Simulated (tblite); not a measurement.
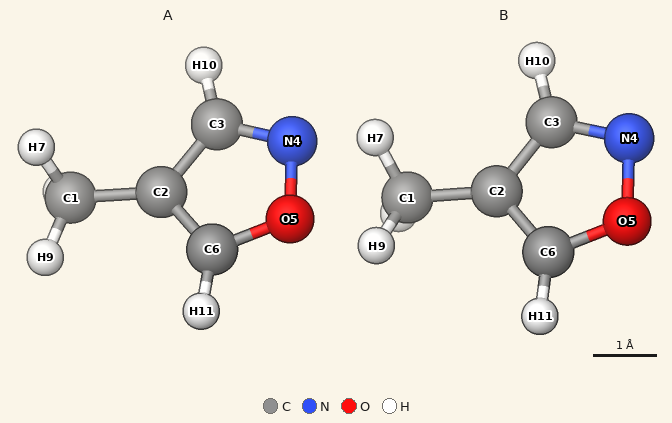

Two geometries of C$_{4}$H$_{5}$NO, drawn at one scale. One is the start of a relaxation, the other its converged end. A ball-and-stick model, seen at a tilt.

These are results of GFN2-xTB geometry optimisation, gas phase in tblite 0.8.0, not measurements. 

> Which one is relaxed?

Structure A is the relaxed one. The largest moves after the best rigid fit, 0.35 Å, are those of H atoms. Largest moves by element: H 0.35 Å, C 0.10 Å, N 0.07 Å, O 0.05 Å. Near-neighbour distances that change, for instance: N–O 1.398 → 1.349 Å, C–C 1.462 → 1.485 Å, C–O 1.359 → 1.338 Å, C–N 1.320 → 1.302 Å. Among the angles between lasting bonds that change: C–N–O 104.9° → 107.3°, C–C–N 113.5° → 111.2°, C–C–H 134.8° → 132.7°. Groups turn about C–C by about 25°. After 55 geometry steps the energy has fallen by 0.102 eV. Cost: 0.13 s on 1 thread of Intel(R) Xeon(R) 6975P-C (shared host).
